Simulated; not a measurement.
**PrSi: a trial structure relaxed**

Aim: relax a trial structure of PrSi and see where it ends.

Computed with an electronic-structure code (DFT PBE, scalar-relativistic, plane waves, PAW; 4f electrons in the core of a trivalent norm-conserving potential, unless a step's input says otherwise).

**1. The starting structure**

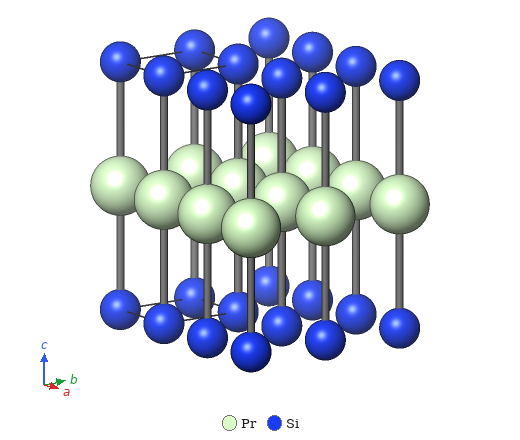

The starting structure, seen slightly off an axis (praseodymium light green, silicon blue). 3×2×1 cells are drawn. Atoms on the faces are drawn again on the opposite ones.

As a file:

```xyz
2
Lattice="2.9556 0.0000 0.0000 -1.4778 2.5596 0.0000 0.0000 0.0000 6.1925" Properties=species:S:1:pos:R:3 pbc="T T T"
Pr    0.0000    0.0000    3.0963
Si    0.0000    0.0000    0.0000
```

The cell is invented: random cell by space group and Wyckoff sites (P6/mmm, No. 191). The dimensions are guesses.

**2. Probe: one point on a coarse mesh**

Contents of input.yaml:

```yaml
crystal:
  lattice:
    - [2.95559067, 0.0, 0.0]
    - [-1.47779533, 2.5596166, 0.0]
    - [0.0, 0.0, 6.19251313]
  atoms:
    - { symbol: Pr, position: [0.0, 0.0, 0.5] }
    - { symbol: Si, position: [0.0, 0.0, 0.0] }
basis:
  ecutwfc: 660
kpoints:
  mp_grid: { grid: [6, 6, 4] }
hamiltonian:
  xc: pbe
  pseudopotentials:
    kind: paw
    paw: { Pr: "pseudopotentials/pbe/nc/lanthanide_3plus/Pr.nc.paw" }
scf:
  occupations: { method: gaussian, width: 0.1 }
  lower_state_search: "off"
output:
  forces: true
  stress: true
  eigenvalues: true
```

Launch:

```console
$ dft run input.yaml --threads 1 --pin off --max-ram 2560MiB --backend cpu --events-out ev --progress --plain --runs-dir out
```

Standard output (excerpt; [...] marks lines left out):

```text
[...]
SCF converged after 12 iterations
Free energy (F): -1636.511462 eV
[...]
E sigma→0 (E₀):  -1636.509978 eV
Entropy (-TS):   -0.002967 eV (-1.484 meV/atom)
Fermi energy:    11.376111 eV
[...]
--- Forces (eV/Å), atoms counted from 1 ---
  atom   1  Pr     0.00000000    -0.00000000     0.00000000
  atom   2  Si    -0.00000000     0.00000000     0.00000000
[...]
--- Stress (GPa, compression-positive) ---
       17.423112       0.000000       0.000000
        0.000000      17.423112      -0.000000
        0.000000      -0.000000      -4.451245
  P = ⅓ Tr σ = 10.1317 GPa (101.317 kbar)
--- Band table (eV; the first three rows and the last of 21) ---
  k-point 0: bands = ["-25.2242", "-7.2298", "-4.4810", "-4.4810", "0.9643", "8.7453", "10.1011", "12.4228", "13.7014", "13.7014", "18.6635", "18.6635"]
[...]
```

It took 1.8 s on 1 thread of Arm Neoverse V2, shared host; peak memory 0.28 GiB.

Read-out: pressure 10.1 GPa, largest force 0.00 eV/Å, gap on this mesh none (metal). A cheap, loose relaxation comes first.

**3. Rough relaxation on the coarse mesh**

input.yaml, as its differences from that of step 2:

```diff
@@ -24 +24,6 @@
   eigenvalues: true
+relax:
+  adjacent_minimum: "off"
+  f_tol: 0.04
+  max_steps: 70
+  cell: { stress_tol: 0.4 }
```

Launch:

```console
$ dft run input.yaml --threads 1 --pin off --max-ram 2560MiB --backend cpu --events-out ev --progress --plain --runs-dir out
```

Standard output:

```text
Warning: RAYON_NUM_THREADS=1 ignored (pool sized by the plan → 1); use --threads N
Pr: read from a norm-conserving record beside PAW files; such a site has no one-centre terms, and under a hybrid no exact exchange with its core (scaled_semilocal), whatever hamiltonian.pseudopotentials.frozen_core_exchange says
Engine: dft, aarch64-unknown-linux-gnu
Pseudopotentials: kind: paw
Pseudopotential: Pr, nc, valence charge 11, recommended cutoff 653.07327 eV (normal), <dir>
Pseudopotential: Si, paw, valence charge 4, recommended cutoff 420 eV (normal), Si.paw
Functional definition: PBE
  parameter kappa = 0.804
  parameter beta = 0.06672455060314922
  exchange = pbe_x(kappa = kappa, mu = beta*pi^2/3)
  correlation = pbe_c(beta = beta)
Crystal: 2 atoms, lattice volume = 46.847 Å³
Basis set: ecut = 660 eV, 1813 PW (Γ), exchange–correlation on 50×50×108 points (8 copies of the dense FFT grid, shifted against one another)
Bands: 12, of which v1, the nominal top of the filled ones, is band 8 counted from 1 (7 counted from 0)
Symmetry: 24 space group operations
Space group: P6/mmm (ITA 191), of the structure as read, at distance tolerance 3.6e-5 Å
k-points: 21 of 144
Non-local potential: Pr, projectors of the file, l = 0: 2, l = 1: 2, l = 2: 2, l = 3: 1
Non-local potential: Si, projectors of the file, l = 0: 2, l = 1: 2, l = 2: 2
PAW form: soft (Blöchl's): semilocal exchange-correlation on the pseudo side does not see the compensation charge
PAW one-centre angular grid: Si, 110 points (default); XC on 64 Gauss nodes
Initial density: superposition of atomic densities (chi_scale 0.1, normalization cell, long waves kept (reshape's long-wave potential 0.04 eV rms))
Initial wavefunctions: pseudopotential atomic-orbital guess
Functional: x = pbe(κ = 0.804, μ = 0.2195149727645171), c = pbe(β = 0.06672455060314922)
SCF iter   1: F=—  HF=-1641.106004 eV  |F-HF|=—  |Δ(HF+E_count)|=         —  Δρ=1.02e-1  dr2=3.75e1  ethr=3.10e-3  ⟨swp⟩=5.3  Hψ=1488  notcnv=0
preconditioner: auto → none  [insulator: Δε(μ)=0.141 eV  Ē_g=5.749 eV  σ=0.100 eV  W_gap=0.53  n_scr=4 (ndim 8)  ℏωp=14.4 eV  f_vac=0.000  D(μ)=0.83/eV (n_scr^D=2)  ε∞_Penn≈7.2]
SCF iter   2: F=—  HF=-1664.261063 eV  |F-HF|=—  |Δ(HF+E_count)|=    2.32e1  Δρ=1.70e-1  dr2=1.05e2  ethr=3.10e-3  ⟨swp⟩=6.2  Hψ=1088  notcnv=0  defer=6  recentre
SCF iter   3: F=—  HF=-1636.957496 eV  |F-HF|=—  |Δ(HF+E_count)|=    2.73e1  Δρ=4.20e-2  dr2=6.28e0  ethr=3.10e-3  ⟨swp⟩=4.6  Hψ=884  notcnv=0  defer=12
SCF iter   4: F=—  HF=-1636.526293 eV  |F-HF|=—  |Δ(HF+E_count)|=   4.31e-1  Δρ=1.11e-2  dr2=6.87e-2  ethr=3.10e-3  ⟨swp⟩=3.0  Hψ=551  notcnv=0  defer=9
SCF iter   5: F=—  HF=-1636.512321 eV  |F-HF|=—  |Δ(HF+E_count)|=   1.40e-2  Δρ=2.53e-3  dr2=5.38e-3  ethr=4.58e-4  ⟨swp⟩=3.0  Hψ=607  notcnv=0  defer=8
SCF iter   6: F=—  HF=-1636.511893 eV  |F-HF|=—  |Δ(HF+E_count)|=   4.27e-4  Δρ=1.41e-3  dr2=2.30e-3  ethr=3.59e-5  ⟨swp⟩=1.0  Hψ=310  notcnv=0  defer=8
SCF iter   7: F=—  HF=-1636.511487 eV  |F-HF|=—  |Δ(HF+E_count)|=   4.06e-4  Δρ=6.01e-4  dr2=1.63e-4  ethr=1.54e-5  ⟨swp⟩=1.2  Hψ=248  notcnv=0  defer=8
SCF iter   8: F=—  HF=-1636.511491 eV  |F-HF|=—  |Δ(HF+E_count)|=   3.91e-6  Δρ=1.96e-4  dr2=1.30e-4  ethr=1.09e-6  ⟨swp⟩=2.8  Hψ=402  notcnv=0  defer=8
SCF iter   9: F=—  HF=-1636.511480 eV  |F-HF|=—  |Δ(HF+E_count)|=   1.07e-5  Δρ=1.51e-4  dr2=8.03e-5  ethr=8.64e-7  ⟨swp⟩=1.0  Hψ=243  notcnv=0  defer=8
SCF iter  10: F=—  HF=-1636.511468 eV  |F-HF|=—  |Δ(HF+E_count)|=   1.18e-5  Δρ=9.88e-5  dr2=2.95e-5  ethr=5.36e-7  ⟨swp⟩=1.0  Hψ=244  notcnv=0  defer=8
SCF iter  11: F=—  HF=-1636.511462 eV  |F-HF|=—  |Δ(HF+E_count)|=   6.23e-6  Δρ=1.40e-5  dr2=4.00e-7  ethr=1.96e-7  ⟨swp⟩=1.6  Hψ=257  notcnv=0  defer=8
SCF iter  12: F=-1636.511462 eV  HF=-1636.511462 eV  |F-HF|=1.50e-9  |Δ(HF+E_count)|=   9.03e-8  Δρ=2.24e-6  dr2=2.25e-9  ethr=6.67e-10  ⟨swp⟩=8.4  Hψ=1475  notcnv=0
SCF 1 converged in 12 iterations: F = -1636.511462 eV  dr2 = 2.25e-9
relax step   1: F+E_penalty+E_count = -1636.51146192 eV  Δ(F+E_penalty+E_count) = +0.000e0 eV  max|allowed force component| = 1.226e-29 eV/Å  Δτ_max = 0.0000 Å  P = +10.132 GPa  Ω = 46.847 Å³  (12 SCF iters, dr2 threshold 1.00e-7 eV, accepted)
Crystal: 2 atoms, lattice volume = 50.781 Å³
Basis set: ecut = 660 eV, 1969 PW (Γ), exchange–correlation on 50×50×108 points (8 copies of the dense FFT grid, shifted against one another)
Initial density: handed on by an earlier stage of this run
Initial wavefunctions: those handed on with the density
SCF iter   1: F=—  HF=-1637.002807 eV  |F-HF|=—  |Δ(HF+E_count)|=         —  Δρ=1.64e-2  dr2=7.83e-1  ethr=3.10e-3  ⟨swp⟩=6.0  Hψ=1688  notcnv=0
preconditioner: auto → none  [insulator: Δε(μ)=0.167 eV  Ē_g=5.911 eV  σ=0.100 eV  W_gap=0.71  n_scr=4 (ndim 8)  ℏωp=13.8 eV  f_vac=0.000  D(μ)=1.19/eV (n_scr^D=2)  ε∞_Penn≈6.4]
SCF iter   2: F=—  HF=-1637.259581 eV  |F-HF|=—  |Δ(HF+E_count)|=   2.57e-1  Δρ=2.92e-2  dr2=3.21e0  ethr=3.10e-3  ⟨swp⟩=3.2  Hψ=594  notcnv=0  defer=9  recentre
SCF iter   3: F=—  HF=-1636.883508 eV  |F-HF|=—  |Δ(HF+E_count)|=   3.76e-1  Δρ=5.09e-3  dr2=3.48e-2  ethr=3.10e-3  ⟨swp⟩=2.5  Hψ=493  notcnv=0  defer=6
SCF iter   4: F=—  HF=-1636.874271 eV  |F-HF|=—  |Δ(HF+E_count)|=   9.24e-3  Δρ=2.11e-3  dr2=3.25e-3  ethr=2.32e-4  ⟨swp⟩=2.4  Hψ=573  notcnv=0  defer=6
SCF iter   5: F=—  HF=-1636.873213 eV  |F-HF|=—  |Δ(HF+E_count)|=   1.06e-3  Δρ=7.55e-4  dr2=3.22e-4  ethr=2.17e-5  ⟨swp⟩=1.9  Hψ=355  notcnv=0  defer=6
SCF iter   6: F=—  HF=-1636.873123 eV  |F-HF|=—  |Δ(HF+E_count)|=   9.02e-5  Δρ=5.57e-5  dr2=9.06e-6  ethr=2.15e-6  ⟨swp⟩=2.5  Hψ=364  notcnv=0  defer=6
SCF iter   7: F=—  HF=-1636.873123 eV  |F-HF|=—  |Δ(HF+E_count)|=   1.88e-7  Δρ=1.55e-5  dr2=7.86e-7  ethr=6.04e-8  ⟨swp⟩=1.9  Hψ=317  notcnv=0  defer=6
SCF iter   8: F=-1636.873123 eV  HF=-1636.873123 eV  |F-HF|=4.41e-8  |Δ(HF+E_count)|=   1.48e-7  Δρ=4.36e-6  dr2=5.01e-8  ethr=1.33e-9  ⟨swp⟩=6.5  Hψ=1192  notcnv=0
SCF 2 converged in 8 iterations: F = -1636.873123 eV  dr2 = 5.01e-8
relax step   2: F+E_penalty+E_count = -1636.87312313 eV  Δ(F+E_penalty+E_count) = -3.617e-1 eV  max|allowed force component| = 3.300e-32 eV/Å  Δτ_max = 0.0000 Å  P = +4.187 GPa  Ω = 50.781 Å³  energy of the carried Pulay correction = -5.890e-5 eV  (8 SCF iters, dr2 threshold 2.00e-7 eV, accepted)
Crystal: 2 atoms, lattice volume = 53.215 Å³
Basis set: ecut = 660 eV, 2053 PW (Γ), exchange–correlation on 50×50×108 points (8 copies of the dense FFT grid, shifted against one another)
iter 1 solved again at ethr=1.64e-3 eV; its pass at ethr=3.10e-3 eV (dr2=2.45e-1 eV) is discarded
SCF iter   1: F=—  HF=-1637.036780 eV  |F-HF|=—  |Δ(HF+E_count)|=         —  Δρ=1.01e-2  dr2=2.46e-1  ethr=1.64e-3  ⟨swp⟩=1.0  Hψ=2066  notcnv=0
preconditioner: auto → none  [insulator: Δε(μ)=0.168 eV  Ē_g=5.606 eV  σ=0.100 eV  W_gap=0.73  n_scr=4 (ndim 8)  ℏωp=13.5 eV  f_vac=0.000  D(μ)=1.15/eV (n_scr^D=2)  ε∞_Penn≈6.8]
SCF iter   2: F=—  HF=-1637.065013 eV  |F-HF|=—  |Δ(HF+E_count)|=   2.82e-2  Δρ=1.08e-2  dr2=4.04e-1  ethr=1.64e-3  ⟨swp⟩=3.0  Hψ=457  notcnv=0
SCF iter   3: F=—  HF=-1636.992744 eV  |F-HF|=—  |Δ(HF+E_count)|=   7.23e-2  Δρ=2.94e-3  dr2=1.38e-2  ethr=1.64e-3  ⟨swp⟩=2.0  Hψ=450  notcnv=0  defer=6
SCF iter   4: F=—  HF=-1636.989564 eV  |F-HF|=—  |Δ(HF+E_count)|=   3.18e-3  Δρ=6.67e-4  dr2=4.12e-4  ethr=9.20e-5  ⟨swp⟩=2.0  Hψ=309  notcnv=0  defer=7
SCF iter   5: F=—  HF=-1636.989447 eV  |F-HF|=—  |Δ(HF+E_count)|=   1.17e-4  Δρ=3.21e-4  dr2=5.41e-5  ethr=2.75e-6  ⟨swp⟩=2.3  Hψ=352  notcnv=0  defer=7
SCF iter   6: F=—  HF=-1636.989439 eV  |F-HF|=—  |Δ(HF+E_count)|=   7.81e-6  Δρ=6.33e-5  dr2=2.70e-6  ethr=3.61e-7  ⟨swp⟩=2.4  Hψ=388  notcnv=0  defer=7
SCF iter   7: F=-1636.989438 eV  HF=-1636.989438 eV  |F-HF|=4.93e-8  |Δ(HF+E_count)|=   8.20e-7  Δρ=9.33e-6  dr2=8.11e-8  ethr=1.33e-9  ⟨swp⟩=6.1  Hψ=1383  notcnv=0
SCF 3 converged in 7 iterations: F = -1636.989438 eV  dr2 = 8.11e-8
relax step   3: F+E_penalty+E_count = -1636.98943840 eV  Δ(F+E_penalty+E_count) = -1.163e-1 eV  max|allowed force component| = 8.525e-32 eV/Å  Δτ_max = 0.0000 Å  P = +2.343 GPa  Ω = 53.215 Å³  energy of the carried Pulay correction = -9.082e-5 eV  (7 SCF iters, dr2 threshold 2.00e-7 eV, accepted)
Crystal: 2 atoms, lattice volume = 55.448 Å³
Basis set: ecut = 660 eV, 2113 PW (Γ), exchange–correlation on 50×50×108 points (8 copies of the dense FFT grid, shifted against one another)
iter 1 solved again at ethr=2.66e-4 eV; its pass at ethr=3.10e-3 eV (dr2=3.98e-2 eV) is discarded
SCF iter   1: F=—  HF=-1637.015020 eV  |F-HF|=—  |Δ(HF+E_count)|=         —  Δρ=3.18e-3  dr2=3.96e-2  ethr=2.66e-4  ⟨swp⟩=1.0  Hψ=1870  notcnv=0
preconditioner: auto → none  [insulator: Δε(μ)=0.176 eV  Ē_g=5.402 eV  σ=0.100 eV  W_gap=0.70  n_scr=4 (ndim 8)  ℏωp=13.2 eV  f_vac=0.000  D(μ)=0.88/eV (n_scr^D=2)  ε∞_Penn≈7.0]
SCF iter   2: F=—  HF=-1637.018731 eV  |F-HF|=—  |Δ(HF+E_count)|=   3.71e-3  Δρ=3.93e-3  dr2=5.35e-2  ethr=2.64e-4  ⟨swp⟩=2.2  Hψ=417  notcnv=0
SCF iter   3: F=—  HF=-1637.007345 eV  |F-HF|=—  |Δ(HF+E_count)|=   1.14e-2  Δρ=8.88e-4  dr2=1.46e-3  ethr=2.64e-4  ⟨swp⟩=1.3  Hψ=379  notcnv=0  defer=1
SCF iter   4: F=—  HF=-1637.007079 eV  |F-HF|=—  |Δ(HF+E_count)|=   2.67e-4  Δρ=1.96e-4  dr2=1.27e-4  ethr=9.76e-6  ⟨swp⟩=2.1  Hψ=315  notcnv=0  defer=1
SCF iter   5: F=—  HF=-1637.007053 eV  |F-HF|=—  |Δ(HF+E_count)|=   2.60e-5  Δρ=4.61e-5  dr2=4.46e-6  ethr=8.46e-7  ⟨swp⟩=1.7  Hψ=264  notcnv=0  defer=1
SCF iter   6: F=-1637.007052 eV  HF=-1637.007052 eV  |F-HF|=2.34e-8  |Δ(HF+E_count)|=   6.54e-7  Δρ=5.62e-6  dr2=3.28e-8  ethr=1.33e-9  ⟨swp⟩=6.0  Hψ=1374  notcnv=0
SCF 4 converged in 6 iterations: F = -1637.007052 eV  dr2 = 3.28e-8
relax step   4: F+E_penalty+E_count = -1637.00705185 eV  Δ(F+E_penalty+E_count) = -1.761e-2 eV  max|allowed force component| = 2.876e-32 eV/Å  Δτ_max = 0.0000 Å  P = +0.239 GPa  Ω = 55.448 Å³  energy of the carried Pulay correction = -1.228e-4 eV  (6 SCF iters, dr2 threshold 2.00e-7 eV, accepted)
Crystal: 2 atoms, lattice volume = 55.908 Å³
Basis set: ecut = 660 eV, 2161 PW (Γ), exchange–correlation on 50×50×108 points (8 copies of the dense FFT grid, shifted against one another)
iter 1 solved again at ethr=2.43e-5 eV; its pass at ethr=3.10e-3 eV (dr2=3.65e-3 eV) is discarded
SCF iter   1: F=—  HF=-1637.008980 eV  |F-HF|=—  |Δ(HF+E_count)|=         —  Δρ=1.13e-3  dr2=3.61e-3  ethr=2.43e-5  ⟨swp⟩=2.1  Hψ=1776  notcnv=0
preconditioner: auto → none  [insulator: Δε(μ)=0.137 eV  Ē_g=5.335 eV  σ=0.100 eV  W_gap=0.59  n_scr=4 (ndim 8)  ℏωp=13.1 eV  f_vac=0.000  D(μ)=1.08/eV (n_scr^D=2)  ε∞_Penn≈7.1]
SCF iter   2: F=—  HF=-1637.009215 eV  |F-HF|=—  |Δ(HF+E_count)|=   2.36e-4  Δρ=1.17e-3  dr2=4.84e-3  ethr=2.41e-5  ⟨swp⟩=2.0  Hψ=318  notcnv=0
SCF iter   3: F=—  HF=-1637.008221 eV  |F-HF|=—  |Δ(HF+E_count)|=   9.95e-4  Δρ=2.54e-4  dr2=7.28e-5  ethr=2.41e-5  ⟨swp⟩=2.0  Hψ=280  notcnv=0
SCF iter   4: F=—  HF=-1637.008205 eV  |F-HF|=—  |Δ(HF+E_count)|=   1.59e-5  Δρ=4.61e-5  dr2=2.10e-6  ethr=4.86e-7  ⟨swp⟩=2.2  Hψ=347  notcnv=0
SCF iter   5: F=-1637.008205 eV  HF=-1637.008204 eV  |F-HF|=3.25e-8  |Δ(HF+E_count)|=   3.94e-7  Δρ=1.55e-5  dr2=7.92e-8  ethr=1.33e-9  ⟨swp⟩=6.9  Hψ=1309  notcnv=0
SCF 5 converged in 5 iterations: F = -1637.008205 eV  dr2 = 7.92e-8
relax step   5: F+E_penalty+E_count = -1637.00820453 eV  Δ(F+E_penalty+E_count) = -1.153e-3 eV  max|allowed force component| = 1.586e-32 eV/Å  Δτ_max = 0.0000 Å  P = +0.069 GPa  Ω = 55.908 Å³  energy of the carried Pulay correction = -1.288e-4 eV  (5 SCF iters, dr2 threshold 2.00e-7 eV, accepted)
Basis set: ecut = 660 eV, 2161 PW (Γ), exchange–correlation on 60×60×108 points (8 copies of the dense FFT grid, shifted against one another)
Initial wavefunctions: pseudopotential atomic-orbital guess (no wavefunctions were taken with the density)
iter 1 solved again at ethr=8.32e-8 eV; its pass at ethr=3.10e-3 eV (dr2=1.25e-5 eV) is discarded
SCF iter   1: F=—  HF=-1637.010231 eV  |F-HF|=—  |Δ(HF+E_count)|=         —  Δρ=2.02e-4  dr2=2.04e-6  ethr=8.32e-8  ⟨swp⟩=3.4  Hψ=2282  notcnv=0
preconditioner: auto → none  [insulator: Δε(μ)=0.149 eV  Ē_g=5.321 eV  σ=0.100 eV  W_gap=0.65  n_scr=4 (ndim 8)  ℏωp=13.1 eV  f_vac=0.000  D(μ)=1.11/eV (n_scr^D=2)  ε∞_Penn≈7.1]
SCF iter   2: F=—  HF=-1637.010236 eV  |F-HF|=—  |Δ(HF+E_count)|=   5.19e-6  Δρ=1.02e-4  dr2=4.70e-7  ethr=1.36e-8  ⟨swp⟩=2.3  Hψ=366  notcnv=0
SCF iter   3: F=—  HF=-1637.010238 eV  |F-HF|=—  |Δ(HF+E_count)|=   2.39e-6  Δρ=9.42e-6  dr2=1.71e-7  ethr=3.14e-9  ⟨swp⟩=2.0  Hψ=395  notcnv=0
SCF iter   4: F=—  HF=-1637.010238 eV  |F-HF|=—  |Δ(HF+E_count)|=   2.27e-8  Δρ=4.95e-6  dr2=2.40e-8  ethr=1.14e-9  ⟨swp⟩=2.3  Hψ=325  notcnv=0
SCF iter   5: F=-1637.010238 eV  HF=-1637.010238 eV  |F-HF|=3.41e-10  |Δ(HF+E_count)|=  4.50e-11  Δρ=1.44e-6  dr2=1.13e-9  ethr=8.53e-12  ⟨swp⟩=3.5  Hψ=997  notcnv=0
SCF 6 converged in 5 iterations: F = -1637.010238 eV  dr2 = 1.13e-9
relax step   6: F+E_penalty+E_count = -1637.01023814 eV  Δ(F+E_penalty+E_count) = -2.034e-3 eV  max|allowed force component| = 2.054e-33 eV/Å  Δτ_max = 0.0000 Å  P = +0.154 GPa  Ω = 55.908 Å³  stress off target by 2.99e-1 GPa  SCF on the basis re-selected at this cell (its energy is not comparable with the rows above)  (5 SCF iters)
basis re-selected at this cell: Δ(F+E_penalty+E_count) = -2.034e-3 eV, ΔP = +0.085 GPa vs the last step (what re-selecting the basis moved, of the pressure what is left beyond the Pulay correction that the steps carried, after the strain that the cell walked since its last selection, with what the two solves' SCF thresholds leave and, on support functions, any second-order correction that the steps lacked; it is no measure of the basis error at this ecutwfc). The dense FFT grid was sized anew with the basis: this SCF ran on 30×30×54 points, the steps before it on 25×25×54, so part of this shift can come from that change (see relax.cell in the input reference). This SCF's stress stands 2.99e-1 GPa from its target on what of the cell is left free (relax.cell.stress_tol is 4.00e-1 GPa) and its largest allowed force component is 2.05e-33 eV/Å (relax.f_tol is 4.00e-2 eV/Å): within both
SCF converged after 5 iterations
Free energy (F): -1637.010238 eV
Harris-Foulkes:  -1637.010238 eV  (|F-HF|=3.41e-10)
Internal energy: -1637.004670 eV  (E = F + TS)
E sigma→0 (E₀):  -1637.007454 eV
Entropy (-TS):   -0.005568 eV (-2.784 meV/atom)
Fermi energy:    8.940289 eV
--- Per-component energies (eV) ---
  E_band       = -65.993250
  E_kinetic    = 272.841685
  E_local      = -567.762582  (includes V_loc(G=0)·N_el)
  E_nonlocal   = 88.315252
  E_hartree    = 181.164811
  E_xc         = -287.793667
  E_vxc        = -220.176771  (∫ρ·V_xc dr)
  E_paw        = -511.783816  (= ΣΔE_a)
  E_vpaw       = -1.541026  (= ΣTr[D̂ρ^β])
  E_aug_tail   = 0.000002  (compensation charges beyond the density's cutoff)
  E_ewald      = -811.986354
  E_smearing   = -0.005568  (= −TS)
  E_closure    = 0.000000  (closes the sum)
  Σ components = -1637.010238   (vs F -1637.010238, Δ=0.00e0)
--- Forces (eV/Å), atoms counted from 1 ---
  atom   1  Pr     0.00000000    -0.00000000     0.00000000
  atom   2  Si     0.00000000     0.00000000     0.00000000
  max |Σ_I F_I| component: 2.57e-33 eV/Å
--- Stress (GPa, compression-positive) ---
        0.299172      -0.000000      -0.000000
       -0.000000       0.299172      -0.000000
       -0.000000      -0.000000      -0.136178
  P = ⅓ Tr σ = 0.1541 GPa (1.541 kbar)
--- Band table (eV; the first three rows and the last of 21) ---
  k-point 0: bands = ["-27.2726", "-9.2856", "-8.0704", "-8.0704", "0.0141", "7.0877", "7.4479", "11.0161", "11.0161", "11.5118", "14.3899", "14.3899"]
  k-point 1: bands = ["-27.2725", "-9.2992", "-8.0703", "-8.0703", "0.2429", "6.1577", "7.3758", "11.0224", "11.0224", "12.9576", "13.6281", "13.6281"]
  k-point 2: bands = ["-27.2724", "-9.3128", "-8.0702", "-8.0702", "0.5102", "5.3646", "7.3753", "11.0286", "11.0286", "13.3523", "13.3523", "14.2529"]
  k-point 20: bands = ["-26.8624", "-9.7101", "-9.7101", "-8.8220", "4.1804", "6.8628", "6.8628", "8.3382", "10.6031", "10.6031", "11.3846", "11.3846"]
--- Relaxed structure (5 steps of the walk, 5 accepted, 1 SCFs on fresh bases) ---
  F+E_penalty+E_count = -1637.01023814 eV   max|allowed force component| = 2.054e-33 eV/Å   (the final SCF, on the basis selected at the relaxed cell)
  cell:  # Å, volume = 55.9081 Å³
    - [3.277068586171174, -3.2007417949826463e-9, 6.316105609741849e-34]
    - [-1.6385342903136637, 2.8380246471685613, -1.334750161927525e-34]
    - [4.411139354147798e-34, 4.411139354147799e-34, 6.011362480485725]
  atoms:
    - { symbol: Pr, position: [2.9374770519463e-34, -1.2540484195565067e-35, 0.5] }
    - { symbol: Si, position: [-2.937477051946299e-34, 1.2540484195565072e-35, 6.479363009128964e-37] }
```

Run time: 9.4 s. Hardware: 1 thread of Arm Neoverse V2, shared host; peak memory 0.32 GiB.

The steps of the relaxation:

```csv
step,E - E(step 1) (eV/cell),largest force component (eV/Å),pressure (GPa),volume (Å³)
1,0.0000,0.0000,10.13,46.85
2,-0.3617,0.0000,4.19,50.78
3,-0.4780,0.0000,2.34,53.22
4,-0.4956,0.0000,0.24,55.45
5,-0.4967,0.0000,0.07,55.91
6,-0.4988,0.0000,0.15,55.91
```

Step 1 is the start. Step 6 repeats the geometry before it on a plane-wave basis chosen anew for that cell, so its energy need not be comparable with the rows above.

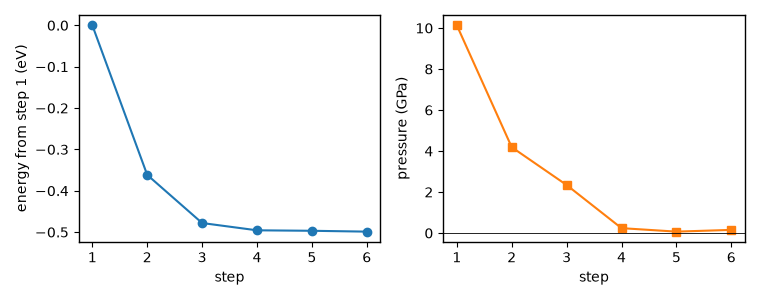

Energy and pressure along the relaxation.

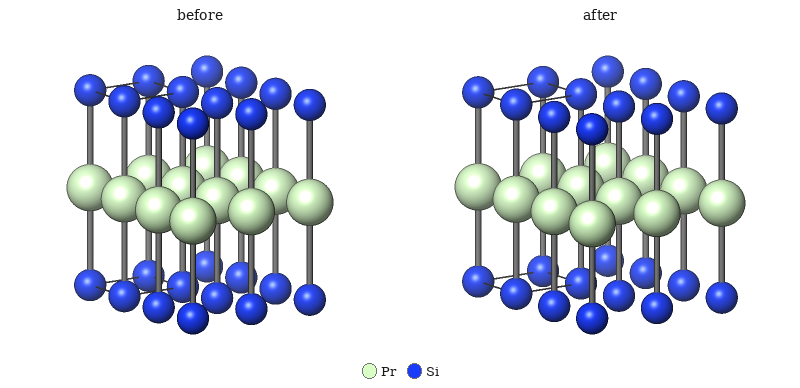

Before and after, at one scale.

|  | before | after | change |
| --- | --- | --- | --- |
| a (Å) | 2.956 | 3.277 | +10.9 % |
| b (Å) | 2.956 | 3.277 | +10.9 % |
| c (Å) | 6.193 | 6.011 | -2.9 % |
| volume (Å³/atom) | 23.42 | 27.95 | +19.3 % |
| shortest distance (Å) | 2.956 | 3.006 | +1.7 % |
| space group (0.01 Å) | P6/mmm | P6/mmm | same |

Forces and stress were held to the start's 24 operations: a distortion of lower symmetry was not tested.

(Continued in part 2 of 2.)
